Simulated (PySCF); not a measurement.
## Run report: GeBSiH₅ClO₃F, geometry relaxation

GeBSiH₅ClO₃F, SMILES OB(O)O[Si](F)(Cl)[GeH3], computed with PBE0-D3(BJ)/def2-SVP geometry optimisation, gas phase (PySCF 2.14.0).

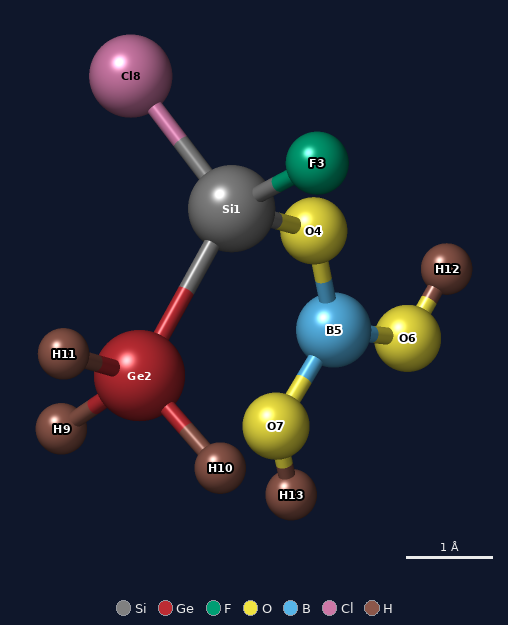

Fig. 1: The structure as given in the input (ball-and-stick view, seen at a tilt; atoms are numbered from 1 in the order of the input). Sticks mark near contacts. Bond lengths as drawn: B–O 1.34 to 1.37 Å, Cl–Si 2.00 Å, F–Si 1.56 Å, Ge–H 1.49 to 1.50 Å, Ge–Si 2.32 Å, H–O 0.95 to 0.97 Å and O–Si 1.59 Å.

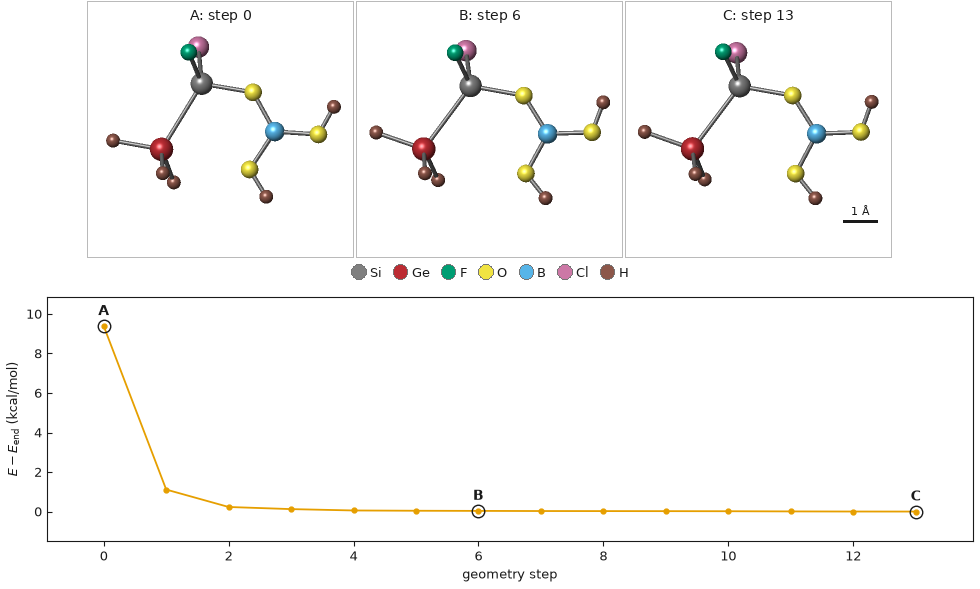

Fig. 2: Frames of the relaxation (ball-and-stick view, seen at a tilt) above the curves, on which the letters mark them (steps are counted from 0).

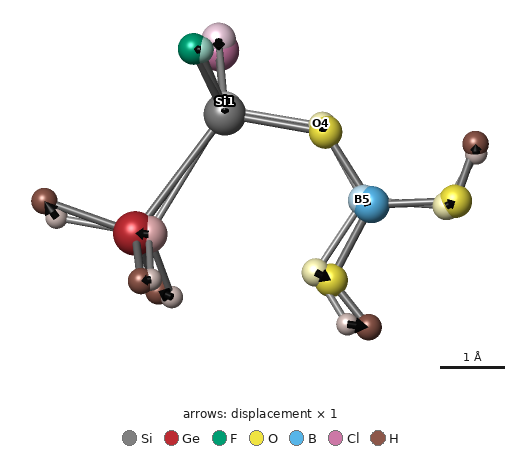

Fig. 3: Start (faint) and end (solid) with the displacements as black arrows, at true length (ball-and-stick view, seen at a tilt). The two geometries are laid on each other by the best rigid fit. The largest move after the best rigid fit is that of H13, 0.34 Å. By element the largest moves are H 0.34 Å, O 0.27 Å, Ge 0.21 Å, Cl 0.19 Å, B 0.14 Å, F 0.11 Å. Among the contacts that change: Si1–O4 1.590 → 1.650 Å, Si1–F3 1.564 → 1.618 Å, Si1–Cl8 2.004 → 2.056 Å, Si1–Ge2 2.319 → 2.365 Å. Among the angles that change: Si1–Ge2–H9 115.9° → 109.9°, Ge2–Si1–Cl8 116.5° → 110.8°, Ge2–Si1–O4 111.5° → 116.5°. The energy falls by 9.38 kcal/mol in 13 geometry steps. The largest force component goes from 2.3 to 0.017 eV/Å. (Atoms are counted from 1 in the order of the input.)

The input that produced these results follows, with the program's output.

## Input
```
{"job": {"xc": "PBE0", "basis": "def2-SVP", "d3": "d3bj", "grid": 2, "kind": "geom", "shake": 0.01}, "charge": 0, "multiplicity": 1}
Si     0.817324    -0.054233    -1.239371
Ge     0.749993     1.812646     0.134330
F      2.234151    -0.716378    -1.277158
O     -0.090134    -1.229446    -0.670336
B     -0.867540    -1.256031     0.450986
O     -1.570637    -2.329053     0.843918
O     -0.885452    -0.121745     1.222472
Cl     0.261453     0.218230    -3.145734
H     -0.586601     2.459007     0.292915
H      1.279435     1.558484     1.518228
H      1.626713     2.907504    -0.403315
H     -1.495954    -3.094742     0.278656
H     -1.462542    -0.171615     2.001811
```

The first line tells a small driver script what to run in PySCF; the rest is the geometry in Å.

Launched with:
```bash
OMP_NUM_THREADS=1 python <driver script> task.json out
```

## The program's output
```
step   0  E = -3178.73021420  max force = 0.044564
step   1  E = -3178.74339066  max force = 0.008338
step   2  E = -3178.74479519  max force = 0.004237
step   3  E = -3178.74496643  max force = 0.002488
step   4  E = -3178.74507637  max force = 0.001268
step   5  E = -3178.74509849  max force = 0.000439
step   6  E = -3178.74511057  max force = 0.000475
step   7  E = -3178.74512163  max force = 0.000728
step   8  E = -3178.74512620  max force = 0.000797
step   9  E = -3178.74513038  max force = 0.000879
step  10  E = -3178.74513757  max force = 0.001222
step  11  E = -3178.74515183  max force = 0.001203
step  12  E = -3178.74516111  max force = 0.000656
step  13  E = -3178.74516385  max force = 0.000323
optimisation converged
```

## Trajectory as extended XYZ (Å, eV, eV/Å), 8 of the 14 frames kept, from step=0 to step=13
```
13
Properties=species:S:1:pos:R:3:forces:R:3 step=0 energy=-86497.65491
Si    0.8173   -0.0542   -1.2394   -0.2073   1.5166  -0.1191
Ge    0.7500    1.8127    0.1343    0.2570   0.4094   0.1431
F     2.2342   -0.7164   -1.2772    2.2916  -0.5709  -0.1178
O    -0.0901   -1.2294   -0.6703   -1.7872  -1.8647   0.9443
B    -0.8675   -1.2560    0.4510    0.1880   0.5345   0.3553
O    -1.5706   -2.3291    0.8439   -0.3827  -0.2087   0.3404
O    -0.8854   -0.1217    1.2225   -0.4817  -0.2808   0.3072
Cl    0.2615    0.2182   -3.1457   -0.2930   0.3970  -1.0617
H    -0.5866    2.4590    0.2929   -0.8224   0.1860  -0.1065
H     1.2794    1.5585    1.5182    0.2907  -0.3213   0.5067
H     1.6267    2.9075   -0.4033    0.5787   0.5228  -0.4961
H    -1.4959   -3.0947    0.2787    0.0891  -0.2427  -0.3048
H    -1.4625   -0.1716    2.0018    0.2792  -0.0772  -0.3911
13
Properties=species:S:1:pos:R:3:forces:R:3 step=2 energy=-86498.05168
Si    0.8115   -0.0333   -1.1690   -0.1286  -0.1185   0.1456
Ge    0.8737    1.9716    0.0808    0.0778   0.2179   0.0266
F     2.2974   -0.6610   -1.2397    0.1330  -0.0215  -0.0199
O    -0.1491   -1.2345   -0.5616    0.0682   0.1644   0.0264
B    -0.9520   -1.3296    0.5469   -0.0519  -0.0161  -0.0759
O    -1.6302   -2.4772    0.7922   -0.0998  -0.0778   0.1410
O    -1.0739   -0.2644    1.3867    0.0874   0.0471  -0.0767
Cl    0.2197    0.2825   -3.1061   -0.0381   0.0561  -0.0809
H    -0.5134    2.6197    0.1895   -0.0213  -0.0738  -0.0137
H     1.4579    1.7171    1.4786   -0.0344  -0.0492  -0.0038
H     1.8027    2.9731   -0.6419   -0.0257  -0.0960  -0.0205
H    -1.4624   -3.1528    0.1286    0.0252   0.0138  -0.0330
H    -1.6718   -0.4288    2.1222    0.0082  -0.0463  -0.0151
13
Properties=species:S:1:pos:R:3:forces:R:3 step=4 energy=-86498.05933
Si    0.8141   -0.0374   -1.1624    0.0210   0.0115   0.0464
Ge    0.8728    1.9714    0.0845   -0.0056  -0.0189  -0.0004
F     2.3070   -0.6586   -1.2455   -0.0394  -0.0180  -0.0133
O    -0.1527   -1.2348   -0.5637    0.0446   0.0106  -0.0652
B    -0.9551   -1.3230    0.5441    0.0258  -0.0391   0.0104
O    -1.6411   -2.4653    0.8072   -0.0123   0.0345   0.0145
O    -1.0468   -0.2513    1.3793   -0.0221  -0.0283  -0.0038
Cl    0.2171    0.3129   -3.0980   -0.0109   0.0014  -0.0129
H    -0.5328    2.5813    0.1658    0.0092   0.0006  -0.0002
H     1.4333    1.7008    1.4882   -0.0087   0.0167  -0.0033
H     1.8056    2.9463   -0.6575    0.0058   0.0071   0.0034
H    -1.4816   -3.1399    0.1391   -0.0006   0.0107   0.0083
H    -1.6298   -0.4200    2.1259   -0.0068   0.0111   0.0160
13
Properties=species:S:1:pos:R:3:forces:R:3 step=6 energy=-86498.06026
Si    0.8127   -0.0400   -1.1642    0.0166   0.0020  -0.0030
Ge    0.8781    1.9686    0.0835    0.0053  -0.0042  -0.0057
F     2.2973   -0.6764   -1.2616   -0.0028   0.0055  -0.0107
O    -0.1534   -1.2377   -0.5674   -0.0222  -0.0196   0.0244
B    -0.9506   -1.3236    0.5455   -0.0046   0.0138   0.0049
O    -1.6436   -2.4590    0.8159    0.0028  -0.0080  -0.0053
O    -1.0390   -0.2504    1.3793    0.0053   0.0053  -0.0009
Cl    0.2036    0.3195   -3.0956   -0.0046   0.0094   0.0033
H    -0.5259    2.5817    0.1557   -0.0051   0.0023  -0.0049
H     1.4281    1.7087    1.4924    0.0016  -0.0004   0.0047
H     1.8155    2.9418   -0.6556    0.0035  -0.0012   0.0001
H    -1.4912   -3.1383    0.1512   -0.0024  -0.0025   0.0003
H    -1.6217   -0.4126    2.1279    0.0066  -0.0025  -0.0073
13
Properties=species:S:1:pos:R:3:forces:R:3 step=7 energy=-86498.06056
Si    0.8082   -0.0454   -1.1661    0.0039   0.0014  -0.0365
Ge    0.8877    1.9635    0.0804   -0.0001  -0.0049  -0.0006
F     2.2855   -0.6942   -1.2858    0.0031   0.0138  -0.0027
O    -0.1596   -1.2412   -0.5677   -0.0226  -0.0166   0.0374
B    -0.9505   -1.3209    0.5503   -0.0083   0.0137  -0.0020
O    -1.6454   -2.4527    0.8302    0.0055  -0.0138  -0.0089
O    -1.0316   -0.2439    1.3798    0.0097   0.0134   0.0001
Cl    0.1816    0.3332   -3.0895   -0.0009   0.0021   0.0158
H    -0.5157    2.5802    0.1398    0.0020   0.0049  -0.0041
H     1.4267    1.7120    1.4950    0.0057  -0.0049   0.0002
H     1.8324    2.9291   -0.6599    0.0016  -0.0029   0.0019
H    -1.4985   -3.1361    0.1685   -0.0026  -0.0025  -0.0005
H    -1.6106   -0.4012    2.1320    0.0029  -0.0037  -0.0003
13
Properties=species:S:1:pos:R:3:forces:R:3 step=9 energy=-86498.06080
Si    0.7878   -0.0552   -1.1769   -0.0452  -0.0052  -0.0275
Ge    0.9148    1.9514    0.0675   -0.0007   0.0055   0.0087
F     2.2524   -0.7194   -1.3448    0.0118   0.0041   0.0098
O    -0.1786   -1.2450   -0.5606    0.0273   0.0244   0.0020
B    -0.9567   -1.3124    0.5668    0.0057  -0.0120  -0.0041
O    -1.6418   -2.4450    0.8680   -0.0072   0.0021   0.0035
O    -1.0305   -0.2257    1.3839   -0.0014   0.0037  -0.0016
Cl    0.1139    0.3534   -3.0781   -0.0050  -0.0121   0.0054
H    -0.4778    2.5942    0.1164    0.0085   0.0029   0.0048
H     1.4474    1.7035    1.4854    0.0025  -0.0099  -0.0056
H     1.8777    2.8945   -0.6785    0.0021  -0.0044  -0.0001
H    -1.4990   -3.1355    0.2128    0.0005   0.0015  -0.0018
H    -1.5994   -0.3763    2.1451    0.0010  -0.0007   0.0064
13
Properties=species:S:1:pos:R:3:forces:R:3 step=11 energy=-86498.06139
Si    0.7456   -0.0619   -1.2008   -0.0523   0.0012   0.0325
Ge    0.9520    1.9380    0.0418    0.0071   0.0137   0.0026
F     2.2019   -0.7283   -1.4221    0.0111  -0.0188   0.0034
O    -0.1998   -1.2458   -0.5417    0.0619   0.0273  -0.0420
B    -0.9630   -1.3003    0.5958    0.0015  -0.0165  -0.0045
O    -1.6315   -2.4358    0.9234   -0.0103   0.0204   0.0133
O    -1.0372   -0.1991    1.3934   -0.0086  -0.0168   0.0031
Cl   -0.0036    0.3483   -3.0712   -0.0100  -0.0126  -0.0221
H    -0.4134    2.6342    0.1145    0.0049  -0.0031   0.0125
H     1.5028    1.6639    1.4481   -0.0063  -0.0040  -0.0037
H     1.9381    2.8466   -0.7168   -0.0003  -0.0010  -0.0025
H    -1.4898   -3.1340    0.2761    0.0020   0.0049   0.0013
H    -1.5920   -0.3434    2.1663   -0.0007   0.0053   0.0062
13
Properties=species:S:1:pos:R:3:forces:R:3 step=13 energy=-86498.06171
Si    0.7245   -0.0656   -1.2142    0.0050   0.0087   0.0120
Ge    0.9663    1.9341    0.0242    0.0033   0.0018  -0.0061
F     2.1801   -0.7287   -1.4555   -0.0033  -0.0045  -0.0036
O    -0.1991   -1.2488   -0.5281    0.0076  -0.0166   0.0062
B    -0.9595   -1.2929    0.6121   -0.0109   0.0087  -0.0027
O    -1.6332   -2.4217    0.9510    0.0010   0.0022  -0.0012
O    -1.0291   -0.1853    1.4013    0.0028  -0.0039   0.0026
Cl   -0.0654    0.3175   -3.0739   -0.0001   0.0022  -0.0083
H    -0.3862    2.6494    0.1323   -0.0024  -0.0025   0.0023
H     1.5381    1.6381    1.4175    0.0004   0.0013   0.0004
H     1.9525    2.8329   -0.7455   -0.0029   0.0015  -0.0022
H    -1.4972   -3.1254    0.3084   -0.0006   0.0000   0.0022
H    -1.5818   -0.3211    2.1772    0.0000   0.0013  -0.0016
```

## Key numbers

```json
{"quantity": "outcome", "value": "converged"}
{"quantity": "total energy", "value": "−3178.745164 hartree"}
{"quantity": "dipole moment", "value": "2.53 D"}
{"quantity": "point group", "value": "C1"}
{"quantity": "hardware", "value": "1 CPU thread, shared host"}
{"quantity": "wall time", "value": "5.4 min"}
{"quantity": "peak memory", "value": "0.84 GiB"}
```

Hardware used: one thread of Arm Neoverse V1. The machine was shared with other jobs.
